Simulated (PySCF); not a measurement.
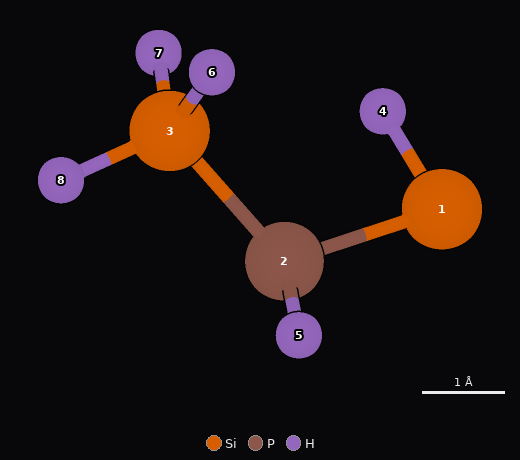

Figure 1. The input geometry (ball-and-stick view, seen at a tilt; atoms are numbered from 1 in the order of the input). Bond lengths as drawn: H–P 1.42 Å, H–Si 1.49 to 1.53 Å and P–Si 2.18 to 2.24 Å.

# Si$_{2}$PH$_{5}$: NMR shielding calculation

- system: Si$_{2}$PH$_{5}$
- method: GIAO PBE0/pcSseg-2 NMR shielding, non-relativistic, gas phase (PySCF 2.14.0)

The geometry comes from this level: PBE0-D3(BJ)/def2-SVP. Figures and captions count atoms from 1; the log counts them from 0 in places.

## Log
```
coarse grid: 7976 points
cycle   1  E = -922.9424057949  dE = -1.283e-01  |g| = 2.046e-01  |ddm| = 2.135e+00
cycle   2  E = -922.9411996820  dE =  1.206e-03  |g| = 1.797e-01  |ddm| = 3.865e-01
cycle   3  E = -922.9499140153  dE = -8.714e-03  |g| = 6.808e-02  |ddm| = 2.758e-01
cycle   4  E = -922.9513694768  dE = -1.455e-03  |g| = 1.254e-02  |ddm| = 9.339e-02
cycle   5  E = -922.9514183570  dE = -4.888e-05  |g| = 4.297e-03  |ddm| = 1.820e-02
cycle   6  E = -922.9514243732  dE = -6.016e-06  |g| = 7.659e-04  |ddm| = 6.135e-03
final grid: 62640 points
cycle   7  E = -922.9626884696  dE = -2.539e-05  |g| = 2.767e-03  |ddm| = 1.399e-02
cycle   8  E = -922.9626871350  dE =  1.335e-06  |g| = 2.971e-03  |ddm| = 5.401e-03
cycle   9  E = -922.9626897033  dE = -2.568e-06  |g| = 6.835e-04  |ddm| = 4.183e-03
cycle  10  E = -922.9626898769  dE = -1.736e-07  |g| = 1.115e-04  |ddm| = 9.994e-04
cycle  11  E = -922.9626898807  dE = -3.792e-09  |g| = 2.282e-05  |ddm| = 1.420e-04
cycle  12  E = -922.9626898809  dE = -1.353e-10  |g| = 5.008e-06  |ddm| = 2.899e-05
```

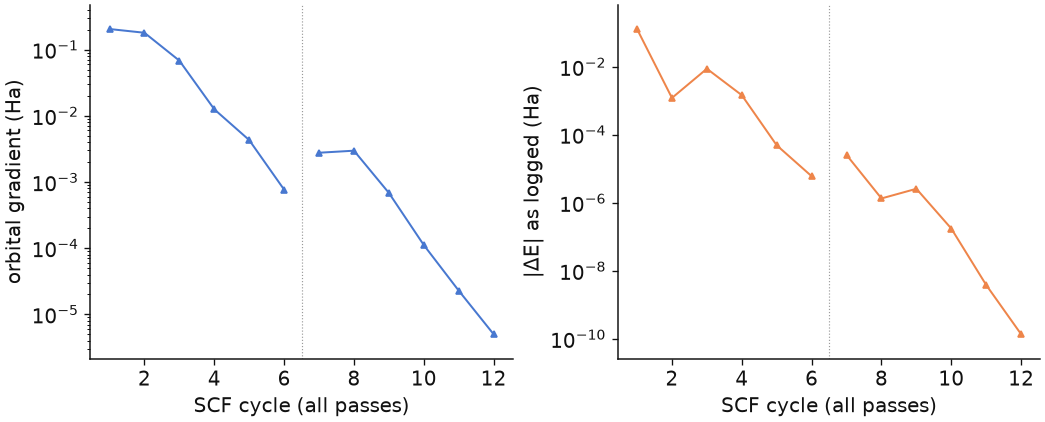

Figure 2. Convergence of the self-consistent field: orbital gradient and size of the energy change against the SCF cycle. The dotted line marks the change from a coarse to the final integration grid. The first 6 cycles use a coarse grid, the final grid takes over at cycle 7, and the field converges after 12 cycles in all.

```
converged SCF energy = -922.9626898809

GIAO shielding tensors (ppm)
atom      isotropic    diamagn.    paramagn.     s11        s22        s33       span
  0 Si    -154.714     876.414   -1031.128   -959.837    -37.876    533.572   1493.410
  1 P      316.823     970.063    -653.239    -63.776    473.346    540.900    604.676
  2 Si     418.683     878.979    -460.295    385.998    415.103    454.950     68.952
  3 H       20.463      29.766      -9.303     12.839     23.698     24.851     12.011
  4 H       25.500      29.886      -4.386     22.830     24.484     29.187      6.358
  5 H       26.688      28.833      -2.145     23.301     25.049     31.713      8.412
  6 H       26.605      29.278      -2.674     24.114     25.137     30.563      6.450
  7 H       26.747      28.469      -1.722     23.300     24.973     31.969      8.669
```

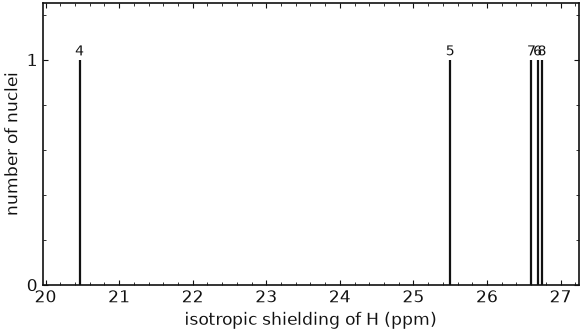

Figure 3. Isotropic shieldings of the hydrogen nuclei in this fixed geometry, labelled by atom number; shielding grows to the right, so chemical shift grows to the left. The least shielded is H4 (20.5 ppm), the most shielded H8 (26.7 ppm).

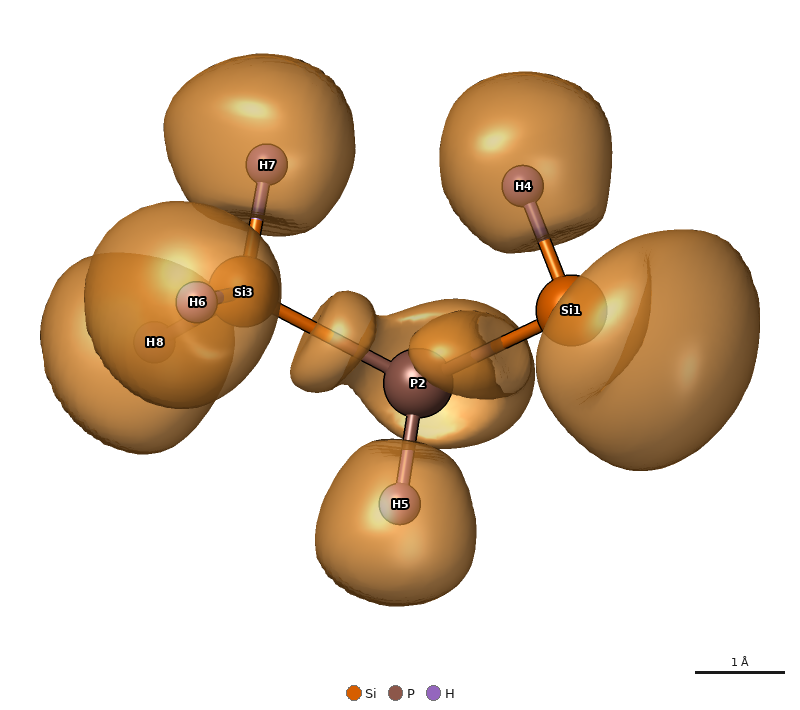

Figure 4. Isosurface of the electron localisation function at 0.8 (orange), seen at a tilt. Only the valence region is drawn (cores and ρ < 0.01 e/Å³ removed). Values along some short contacts: Si–P (2.18 Å): the ELF peaks at about 0.90 between the atoms, as expected for localised, shared-pair bonding. P–H (1.42 Å): the ELF climbs to about 1 towards the hydrogen, as it does in any bond to H.

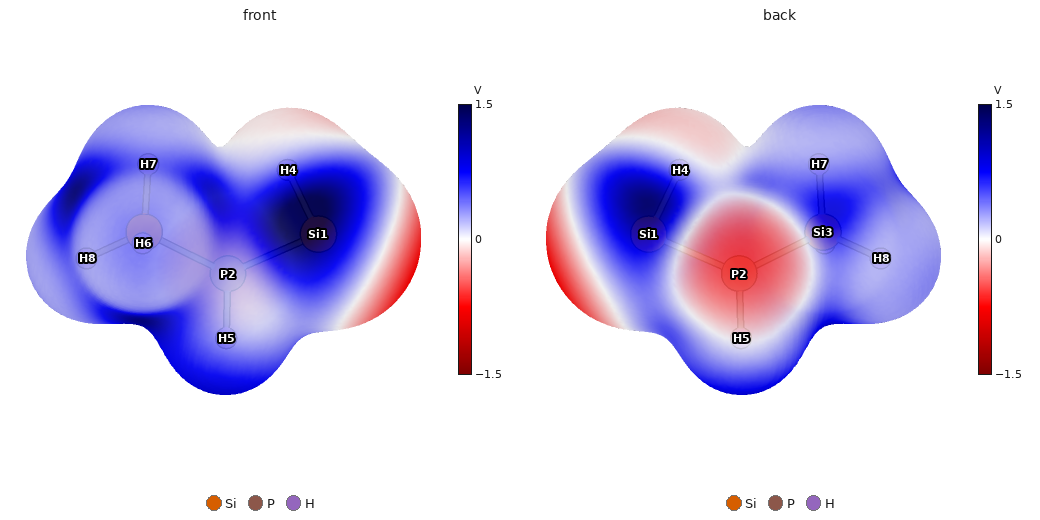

Figure 5. The molecular electrostatic potential painted on the density surface at 0.002 e/bohr³, seen at a tilt and from behind; red is negative and blue positive. Its dipole moment is 1.24 D.

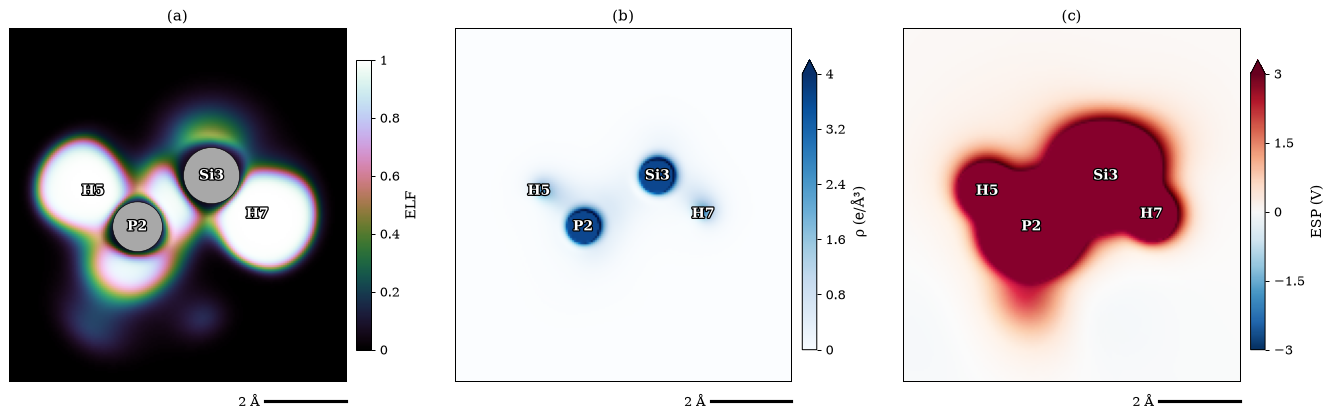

Figure 6. (a) electron localisation function; (b) total electron density; (c) molecular electrostatic potential on the plane of atoms Si3, P2 and H5. Grey discs, where drawn, cover atomic cores. The section cuts through P, Si and H sites. P–H (1.42 Å): ρ at the midpoint is about 1.1 e/Å³; the ELF climbs to about 1 towards the hydrogen. Si–P (2.24 Å): ρ at the midpoint is about 0.72 e/Å³; the ELF peaks at about 0.95 between the atoms, which marks a covalent bond. Si–H (1.49 Å): ρ at the midpoint is about 0.82 e/Å³; the ELF climbs to about 1 towards the hydrogen. The potential has no marked negative region in this plane.

This output came from the following input.

## Input
```
{"job": {"kind": "nmr", "xc": "PBE0", "basis": "pcSseg-2"}, "charge": 0, "multiplicity": 1}
Si     2.601624     0.018864     0.299449
P      0.799046     0.018437    -0.933734
Si    -1.180097    -0.000004     0.113161
H      1.871493     0.945978     1.279804
H      0.792015    -1.079051    -1.832903
H     -1.429168    -1.276984     0.847180
H     -1.127352     1.138754     1.073684
H     -2.281483     0.205321    -0.874641
```

The first line tells a small driver script what to run in PySCF; the rest is the geometry in Å.

Command:
```bash
OMP_NUM_THREADS=1 python <driver script> task.json out
```

## Key numbers

| quantity | value |
| --- | --- |
| outcome | converged |
| total energy | −922.962690 hartree |
| HOMO | −6.69 eV |
| LUMO | −2.65 eV |
| dipole moment | 1.24 D |
| isotropic shielding, Si | −154.7 to 418.7 ppm |
| isotropic shielding, P | 316.8 ppm |
| isotropic shielding, H | 20.5 to 26.7 ppm |
| hardware | 1 CPU thread, shared host |
| wall time | 36 s |
| peak memory | 0.77 GiB |

Hardware: one thread of Arm Neoverse N1. The machine was shared with other jobs.
